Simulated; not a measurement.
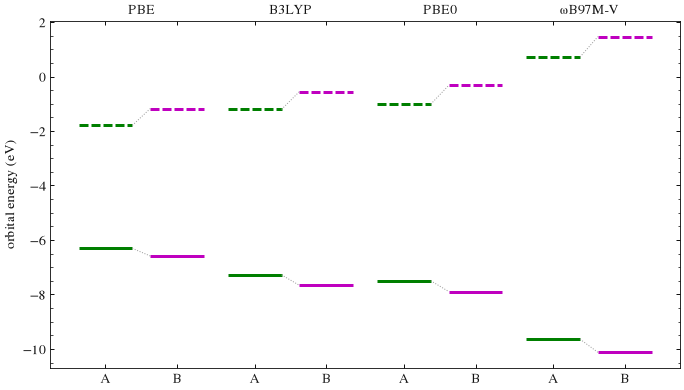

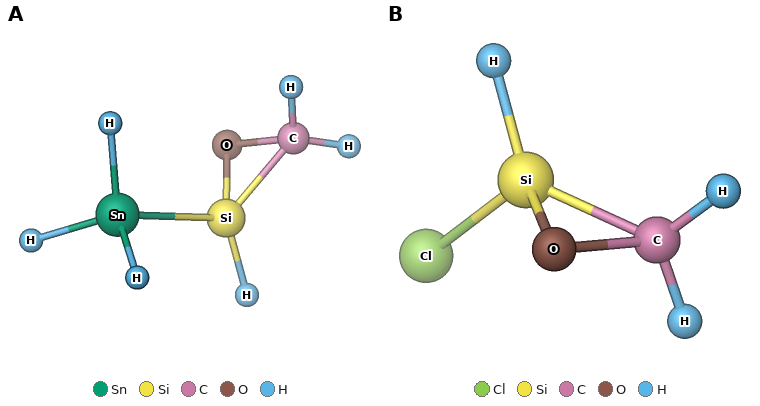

One change: A, CH₆OSiSn (SMILES [SnH3][Si@@H]1CO1), becomes B, CH₃ClOSi (SMILES Cl[Si@@H]1CO1). SnH₃ on Si is replaced by Cl. HOMO (solid) and LUMO (dashed) computed in def2-TZVPP at PBE0-D4/def2-TZVP geometries, both minima by their frequencies, gas phase. Empty levels above zero depend strongly on the basis.

**What does the change do to HOMO and LUMO?**

PBE: the HOMO falls by 0.28 eV, the LUMO rises by 0.62 eV, and the separation goes from 4.51 to 5.41 eV. B3LYP: the HOMO falls by 0.39 eV, the LUMO rises by 0.65 eV, and the separation goes from 6.07 to 7.11 eV. PBE0: the HOMO falls by 0.40 eV, the LUMO rises by 0.69 eV, and the separation goes from 6.48 to 7.57 eV. ωB97M-V: the HOMO falls by 0.48 eV, the LUMO rises by 0.75 eV, and the separation goes from 10.36 to 11.59 eV.

**Do the functionals agree on the effect?**

They agree on the direction for both levels; the HOMO shift lies between −0.48 and −0.28 eV and the LUMO shift between 0.62 and 0.75 eV, while the separations themselves differ by up to 6.2 eV between functionals.

Known limits of this run: core potentials past krypton; spin-orbit coupling is left out, and with Sn it can shift these values.
